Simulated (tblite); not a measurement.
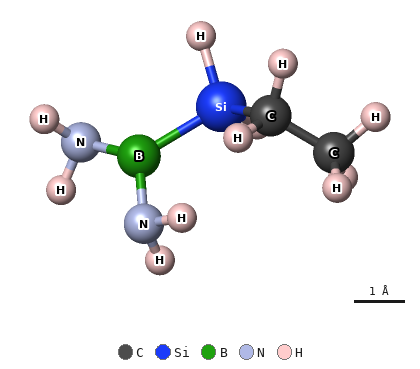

**Figure 1.** The structure as given in the input (ball-and-stick view, seen at a tilt). Bond lengths as drawn: B–N 1.52 Å, B–Si 1.94 Å, C–C 1.47 Å, C–H 1.10 to 1.13 Å, C–Si 1.85 Å, H–N 1.04 to 1.06 Å and H–Si 1.46 to 1.48 Å.

**Geometry relaxation, with input and output: C2H11BN2Si**

The run: geometry relaxation of C2H11BN2Si, SMILES CC[SiH2]B(N)N. Method and program: GFN2-xTB geometry optimisation, gas phase (tblite 0.8.0).

It belongs to a series of runs on one base structure; here: H on Si replaced by C2H5.

### Input
```
{"job": {"kind": "relax", "xc": "GFN2-xTB", "basis": "xTB"}, "charge": 0, "multiplicity": 1}
C     -2.440700     0.179900    -0.226900
C     -1.430400    -0.203900     0.773600
Si     0.069400    -1.082900     0.146100
B      1.598900     0.080200     0.426500
N      2.996400    -0.520900     0.361200
N      1.407900     1.555800     0.123800
H     -2.157700     0.024500    -1.274400
H     -3.355700    -0.429100    -0.048200
H     -2.757700     1.228300    -0.022000
H     -1.101900     0.690500     1.366800
H     -1.924700    -0.898000     1.510000
H     -0.050500    -1.564400    -1.225900
H      0.307400    -2.263500     1.006100
H      3.573300     0.190200    -0.178800
H      3.368800    -0.479600     1.339800
H      1.476100     1.747700    -0.893300
H      0.414000     1.757300     0.403600
```

The first line tells a small driver script what to run in tblite; the rest is the geometry in Å.

Launch command:
```bash
OMP_NUM_THREADS=1 python <driver script> task.json out
```

### The program's output
```
step      E/eV     max force
  0    -507.33923    2.794
  1    -507.75548    1.709
  2    -507.93004    0.818
  3    -508.01528    0.799
  4    -508.13731    0.912
  5    -508.25545    1.082
  6    -508.38407    1.038
  7    -508.48526    1.041
  8    -508.59164    0.589
  9    -508.67701    0.855
 10    -508.75975    0.879
 11    -508.80694    1.554
 12    -508.89317    1.138
 13    -508.95921    0.849
 14    -509.01800    0.673
 15    -509.06533    0.742
 16    -509.12336    0.534
 17    -509.15831    0.588
 18    -509.19652    0.590
 19    -509.22721    0.564
 20    -509.24907    0.422
 21    -509.26788    0.254
 22    -509.27602    0.260
 23    -509.28637    0.212
 24    -509.29248    0.204
 25    -509.29770    0.195
 26    -509.30206    0.210
 27    -509.30758    0.157
 28    -509.31324    0.189
 29    -509.31820    0.201
 30    -509.32363    0.240
 31    -509.32949    0.199
 32    -509.33621    0.217
 33    -509.34338    0.196
 34    -509.34903    0.179
 35    -509.35192    0.132
 36    -509.35398    0.126
 37    -509.35664    0.131
 38    -509.35964    0.140
 39    -509.36183    0.139
 40    -509.36345    0.107
 41    -509.36539    0.114
 42    -509.36766    0.153
 43    -509.37003    0.148
 44    -509.37191    0.094
 45    -509.37358    0.080
 46    -509.37562    0.097
 47    -509.37824    0.141
 48    -509.38102    0.145
 49    -509.38394    0.154
 50    -509.38724    0.191
 51    -509.39225    0.218
 52    -509.39796    0.261
 53    -509.40516    0.222
 54    -509.40914    0.193
 55    -509.41305    0.224
 56    -509.41610    0.174
 57    -509.42220    0.130
 58    -509.42760    0.133
 59    -509.43312    0.167
 60    -509.43583    0.175
 61    -509.43835    0.144
 62    -509.44083    0.101
 63    -509.44407    0.115
 64    -509.44677    0.115
 65    -509.44977    0.111
 66    -509.45177    0.111
 67    -509.45328    0.098
 68    -509.45453    0.077
 69    -509.45580    0.074
 70    -509.45679    0.085
 71    -509.45738    0.051
 72    -509.45775    0.071
 73    -509.45810    0.053
 74    -509.45844    0.029
 75    -509.45859    0.028
 76    -509.45873    0.025
 77    -509.45894    0.031
 78    -509.45925    0.041
 79    -509.45959    0.040
 80    -509.45986    0.036
 81    -509.46008    0.031
 82    -509.46031    0.033
 83    -509.46060    0.037
 84    -509.46092    0.042
 85    -509.46128    0.051
 86    -509.46177    0.065
 87    -509.46255    0.069
 88    -509.46368    0.066
 89    -509.46483    0.065
 90    -509.46557    0.052
 91    -509.46596    0.042
 92    -509.46621    0.040
 93    -509.46648    0.046
 94    -509.46686    0.043
 95    -509.46764    0.041
 96    -509.46794    0.043
 97    -509.46821    0.039
 98    -509.46840    0.029
 99    -509.46859    0.025
100    -509.46879    0.023
101    -509.46902    0.028
102    -509.46929    0.039
103    -509.46955    0.036
104    -509.46977    0.031
105    -509.46993    0.027
106    -509.47007    0.025
107    -509.47023    0.027
108    -509.47039    0.032
109    -509.47055    0.030
110    -509.47070    0.027
111    -509.47084    0.025
112    -509.47096    0.023
113    -509.47109    0.033
114    -509.47125    0.036
115    -509.47151    0.051
116    -509.47185    0.049
117    -509.47229    0.044
118    -509.47263    0.033
119    -509.47282    0.025
120    -509.47302    0.038
121    -509.47326    0.030
122    -509.47346    0.030
123    -509.47364    0.033
124    -509.47380    0.031
125    -509.47398    0.034
126    -509.47414    0.030
127    -509.47424    0.026
128    -509.47431    0.019
129    -509.47438    0.015
130    -509.47445    0.020
131    -509.47451    0.030
132    -509.47457    0.027
133    -509.47463    0.021
134    -509.47471    0.025
135    -509.47479    0.028
136    -509.47488    0.031
137    -509.47497    0.033
138    -509.47507    0.027
139    -509.47518    0.024
140    -509.47529    0.022
141    -509.47538    0.020
142    -509.47545    0.017
143    -509.47552    0.022
144    -509.47561    0.026
145    -509.47572    0.028
146    -509.47583    0.030
147    -509.47590    0.020
148    -509.47594    0.014
149    -509.47599    0.016
150    -509.47604    0.015
151    -509.47611    0.018
152    -509.47615    0.015
153    -509.47619    0.012
154    -509.47622    0.014
155    -509.47626    0.016
156    -509.47634    0.028
157    -509.47649    0.035
158    -509.47675    0.045
159    -509.47720    0.059
160    -509.47792    0.067
161    -509.47888    0.072
162    -509.48016    0.088
163    -509.48106    0.121
164    -509.48206    0.112
165    -509.48331    0.132
166    -509.48432    0.111
167    -509.48532    0.090
168    -509.48610    0.110
169    -509.48674    0.084
170    -509.48723    0.044
171    -509.48764    0.083
172    -509.48797    0.104
173    -509.48871    0.066
174    -509.48946    0.068
175    -509.49034    0.079
176    -509.49083    0.067
177    -509.49155    0.089
178    -509.49229    0.063
179    -509.49270    0.082
180    -509.49312    0.050
181    -509.49325    0.076
182    -509.49366    0.037
183    -509.49384    0.040
184    -509.49405    0.027
185    -509.49420    0.024
186    -509.49437    0.036
187    -509.49452    0.040
188    -509.49471    0.063
189    -509.49491    0.065
190    -509.49510    0.049
191    -509.49528    0.034
192    -509.49546    0.019
193    -509.49562    0.022
194    -509.49573    0.025
195    -509.49582    0.018
196    -509.49590    0.041
197    -509.49597    0.021
198    -509.49602    0.021
199    -509.49606    0.026
200    -509.49609    0.018
201    -509.49612    0.016
202    -509.49614    0.017
203    -509.49616    0.013
204    -509.49617    0.007
```

### Trajectory as extended XYZ (Å, eV, eV/Å), 6 of the 205 frames kept, from step=0 to step=204
```
17
Properties=species:S:1:pos:R:3:forces:R:3 step=0 energy=-507.33923
C    -2.4407    0.1799   -0.2269   -2.3300   0.6780  -0.4770
C    -1.4304   -0.2039    0.7736   -0.1660  -0.2510   2.3770
Si    0.0694   -1.0829    0.1461    1.5610  -1.0720   0.7380
B     1.5989    0.0802    0.4265    1.5130   0.6850  -1.1960
N     2.9964   -0.5209    0.3612   -0.4060   2.7010   0.5890
N     1.4079    1.5558    0.1238   -1.1680  -1.3900  -0.3700
H    -2.1577    0.0245   -1.2744    0.0160   0.3360   0.3400
H    -3.3557   -0.4291   -0.0482    0.4270   0.3640  -0.4330
H    -2.7577    1.2283   -0.0220    0.1400  -0.5610  -0.7000
H    -1.1019    0.6905    1.3668   -0.3470  -0.7100  -0.3190
H    -1.9247   -0.8980    1.5100    0.4840   0.7750  -0.3650
H    -0.0505   -1.5644   -1.2259   -0.1670  -0.0100  -0.2000
H     0.3074   -2.2635    1.0061   -0.3040  -0.2380  -0.1930
H     3.5733    0.1902   -0.1788   -0.4660  -1.1180   0.8770
H     3.3688   -0.4796    1.3398   -0.2660  -0.4630  -1.2810
H     1.4761    1.7477   -0.8933    0.2250   0.1000   1.1770
H     0.4140    1.7573    0.4036    1.2540   0.1740  -0.5640
17
Properties=species:S:1:pos:R:3:forces:R:3 step=41 energy=-509.36539
C    -2.4485    0.1573   -0.1923    0.0090  -0.0180   0.0220
C    -1.4764   -0.2527    0.9224   -0.0420   0.0160  -0.0320
Si    0.1025   -1.1507    0.2785   -0.0130   0.0780   0.0720
B     1.5719    0.1558    0.1201   -0.0080   0.0040  -0.0520
N     2.9103   -0.2057    0.3629   -0.0590   0.0110   0.0260
N     1.3098    1.5001   -0.2052   -0.0430  -0.0450   0.0130
H    -1.9537    0.2069   -1.1633   -0.0140   0.0620   0.0950
H    -3.2583   -0.5659   -0.2764    0.0690   0.0080  -0.0420
H    -2.8939    1.1321    0.0112   -0.0160  -0.0600  -0.0150
H    -1.1747    0.6405    1.4743    0.0480  -0.0160  -0.0260
H    -2.0067   -0.8720    1.6450   -0.0060  -0.0180  -0.0160
H    -0.3444   -1.8663   -0.9402    0.0550   0.0190   0.0140
H     0.3804   -2.2605    1.2239   -0.0260   0.0160  -0.0010
H     3.6745    0.4493    0.3250   -0.0030  -0.0370  -0.0010
H     3.1944   -1.1252    0.6493   -0.0030   0.0350  -0.0440
H     2.0190    2.2122   -0.2650    0.0000  -0.0230  -0.0100
H     0.3868    1.8567   -0.3824    0.0520  -0.0320  -0.0020
17
Properties=species:S:1:pos:R:3:forces:R:3 step=82 energy=-509.46031
C    -2.4122    0.1962   -0.1965   -0.0080   0.0170   0.0130
C    -1.5221   -0.2312    0.9647   -0.0180   0.0050   0.0000
Si    0.0822   -1.1189    0.3915   -0.0110   0.0120   0.0050
B     1.5629    0.1434    0.1143   -0.0070  -0.0050  -0.0080
N     2.8978   -0.2498    0.3125   -0.0010  -0.0040  -0.0330
N     1.3269    1.4755   -0.2656    0.0050   0.0180   0.0010
H    -1.8860    0.8731   -0.8678    0.0170  -0.0140   0.0000
H    -2.7229   -0.6724   -0.7724    0.0110   0.0010  -0.0050
H    -3.3103    0.7046    0.1559    0.0110   0.0070   0.0170
H    -1.2594    0.6493    1.5558   -0.0330   0.0010   0.0040
H    -2.0994   -0.8798    1.6240   -0.0020  -0.0090  -0.0150
H    -0.3327   -1.9187   -0.7848    0.0260  -0.0140   0.0030
H     0.3488   -2.1553    1.4169    0.0030  -0.0150   0.0120
H     3.6833    0.3648    0.1759    0.0070  -0.0130   0.0110
H     3.1689   -1.1797    0.5738    0.0040   0.0090   0.0030
H     2.0579    2.1546   -0.4008   -0.0170  -0.0040  -0.0070
H     0.4093    1.8563   -0.4094    0.0150   0.0080  -0.0010
17
Properties=species:S:1:pos:R:3:forces:R:3 step=122 energy=-509.47346
C    -2.3368    0.2774   -0.2219    0.0040  -0.0060  -0.0040
C    -1.6020   -0.3102    0.9768    0.0090  -0.0110  -0.0140
Si    0.0879   -1.1031    0.5313    0.0120   0.0220  -0.0170
B     1.5349    0.1590    0.1066   -0.0050   0.0140  -0.0050
N     2.8709   -0.2731    0.1851   -0.0060   0.0020  -0.0100
N     1.3054    1.4918   -0.2765   -0.0160  -0.0050  -0.0020
H    -1.7645    1.0766   -0.6894    0.0290  -0.0060   0.0060
H    -2.5101   -0.4914   -0.9723    0.0000   0.0060   0.0090
H    -3.3030    0.6875    0.0728   -0.0040   0.0020  -0.0050
H    -1.4612    0.4693    1.7293   -0.0070  -0.0060  -0.0190
H    -2.2442   -1.0637    1.4331    0.0030  -0.0050   0.0210
H    -0.2187   -2.0807   -0.5417   -0.0130   0.0080   0.0070
H     0.4041   -1.9807    1.6849   -0.0160  -0.0080   0.0150
H     3.6629    0.3149   -0.0166   -0.0070  -0.0070  -0.0040
H     3.1339   -1.2060    0.4446    0.0030   0.0150   0.0010
H     2.0399    2.1412   -0.5034    0.0280  -0.0030   0.0070
H     0.3934    1.9031   -0.3546   -0.0140  -0.0120   0.0130
17
Properties=species:S:1:pos:R:3:forces:R:3 step=163 energy=-509.48106
C    -2.2678    0.2371   -0.3165    0.0310   0.0190  -0.0720
C    -1.6053   -0.2796    0.9551   -0.0060   0.0110  -0.0340
Si    0.0869   -1.1196    0.6274    0.0090  -0.0810   0.0200
B     1.5109    0.1464    0.1457    0.0780   0.0730  -0.0570
N     2.8435   -0.2863   -0.0003   -0.0130  -0.0100   0.0060
N     1.2514    1.5150   -0.0629   -0.0510  -0.0370   0.0280
H    -1.6027    0.9180   -0.8474   -0.0410   0.0040  -0.0020
H    -2.5001   -0.5866   -0.9911    0.0310   0.0150   0.0660
H    -3.1977    0.7672   -0.1034    0.0410  -0.0190   0.0260
H    -1.4661    0.5511    1.6521   -0.0430  -0.0180  -0.0190
H    -2.2827   -0.9808    1.4409   -0.0150  -0.0020   0.0310
H    -0.1944   -2.1797   -0.3730    0.0060   0.0280   0.0130
H     0.3562   -1.9086    1.8576   -0.0030   0.0320  -0.0280
H     3.6069    0.3319   -0.2190   -0.0120   0.0560  -0.0300
H     3.1512   -1.2369    0.1023   -0.1090   0.0170   0.0320
H     1.9593    2.1862   -0.3103    0.0360  -0.0120   0.0060
H     0.3434    1.9373    0.0308    0.0620  -0.0750   0.0140
17
Properties=species:S:1:pos:R:3:forces:R:3 step=204 energy=-509.49617
C    -2.1093    0.1679   -0.4739    0.0010  -0.0010  -0.0040
C    -1.6546   -0.2836    0.9082    0.0010  -0.0020   0.0010
Si    0.0964   -1.0636    0.8828    0.0010  -0.0020   0.0060
B     1.4627    0.1716    0.1959   -0.0020  -0.0010   0.0000
N     2.6383   -0.3147   -0.4021    0.0060  -0.0030   0.0010
N     1.3052    1.5654    0.2880   -0.0010   0.0000   0.0000
H    -1.4129    0.8937   -0.8912   -0.0020  -0.0020  -0.0020
H    -2.1551   -0.6816   -1.1524    0.0000   0.0040   0.0010
H    -3.0980    0.6262   -0.4389    0.0000   0.0000   0.0030
H    -1.6673    0.5732    1.5857   -0.0010  -0.0020   0.0000
H    -2.3785   -0.9955    1.3055    0.0010   0.0020  -0.0010
H    -0.0486   -2.3255    0.1176   -0.0030   0.0000   0.0000
H     0.3119   -1.5410    2.2700   -0.0020   0.0030  -0.0020
H     3.3704    0.2768   -0.7594   -0.0030   0.0010   0.0020
H     2.8399   -1.2916   -0.5104   -0.0010   0.0060  -0.0030
H     1.9886    2.2281   -0.0389    0.0020  -0.0020  -0.0020
H     0.5039    2.0063    0.7015    0.0020   0.0000   0.0000
```

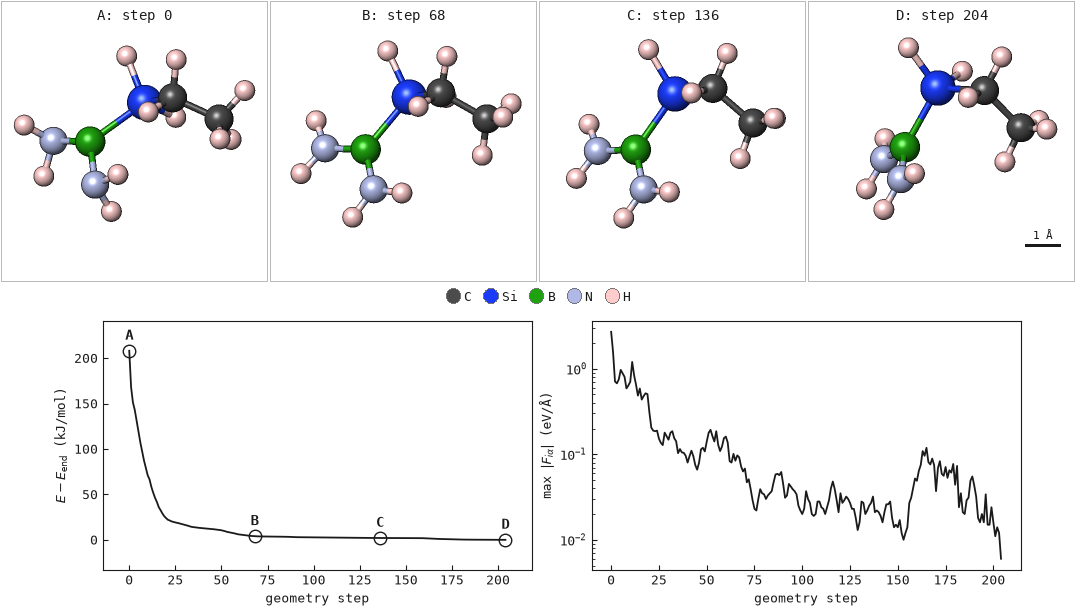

**Figure 2.** Frames of the relaxation (ball-and-stick view, seen at a tilt) above the curves, on which the letters mark them (steps are counted from 0).

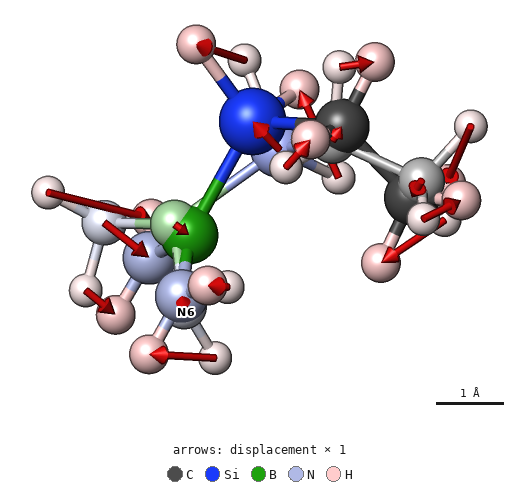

**Figure 3.** Start (faint) and end (solid) with the displacements as red arrows, at true length (ball-and-stick view, seen at a tilt). The two geometries are laid on each other by the best rigid fit. The largest move after the best rigid fit is that of H15, 2.11 Å. Largest moves by element: H 2.11 Å, N 0.87 Å, Si 0.70 Å, C 0.42 Å, B 0.27 Å. Distances before and after: B4–N5 1.523 → 1.406 Å, C2–Si3 1.848 → 1.917 Å, N5–H14 1.063 → 1.007 Å, C1–C2 1.473 → 1.523 Å. Among the angles that change: B4–N6–H17 104.6° → 123.5°, B4–N5–H15 105.7° → 123.4°, B4–N6–H16 111.5° → 123.7°. The energy falls by 208.1 kJ/mol in 204 geometry steps. Largest force component: 2.7 eV/Å at the start, 0.006 eV/Å at the end. (Atoms are counted from 1 in the order of the input.)

### Summary

- outcome: converged
- total energy: −509.4962 eV
- hardware: 1 CPU thread, shared host
- wall time: 1 s
- peak memory: 0.18 GiB

Hardware: one thread of Arm Neoverse V2. The machine was shared with other jobs.
